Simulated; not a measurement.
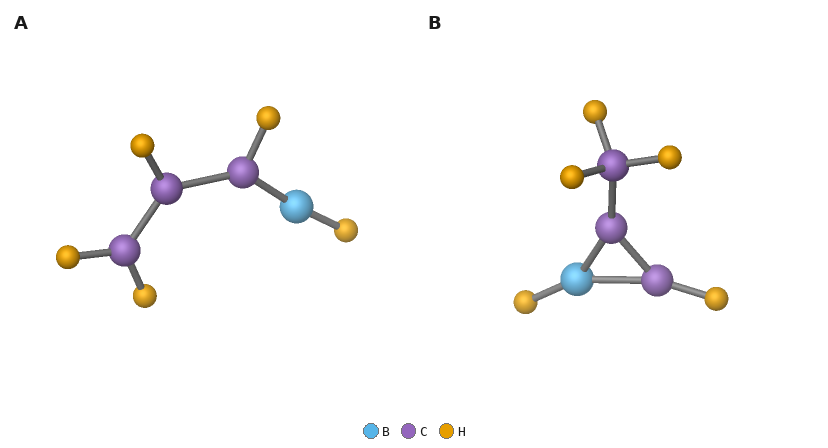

2 stationary structures of one formula. Geometries: PBE0-D4/def2-TZVP. Electronic energies: RHF-CCSD(T) (frozen core)/def2-TZVPP, without zero-point energy. No frequency run is at hand to confirm each as a minimum. Each is one conformer, not always the lowest.

**Which structure is the most stable?**

B is lowest; A lies 100.9 kJ/mol above it.

Give E(B) − E(A) in kJ/mol at these levels too: B3LYP-D4/def2-TZVPP; r2SCAN-D4/def2-TZVPP; PBE0-D4/def2-TZVPP; ωB97M-V/def2-TZVPP; RHF-CCSD(T) (frozen core)/def2-TZVPP; PBE-D4/def2-TZVPP; PBE0-D4/def2-TZVP.

| level | E(B) − E(A) (kJ/mol) |
| --- | --- |
| B3LYP-D4/def2-TZVPP | −94.9 |
| r2SCAN-D4/def2-TZVPP | −108.0 |
| PBE0-D4/def2-TZVPP | −116.7 |
| ωB97M-V/def2-TZVPP | −112.5 |
| RHF-CCSD(T) (frozen core)/def2-TZVPP | −100.9 |
| PBE-D4/def2-TZVPP | −103.1 |
| PBE0-D4/def2-TZVP | −117.3 |

Timing: 14 timed runs behind this (inputs of 9 atoms) needed 1.8 to 35 s of wall time each (median 3.1 s), on 2 threads of Intel Xeon Platinum 8259CL. The hosts were shared, and the program was a development build.
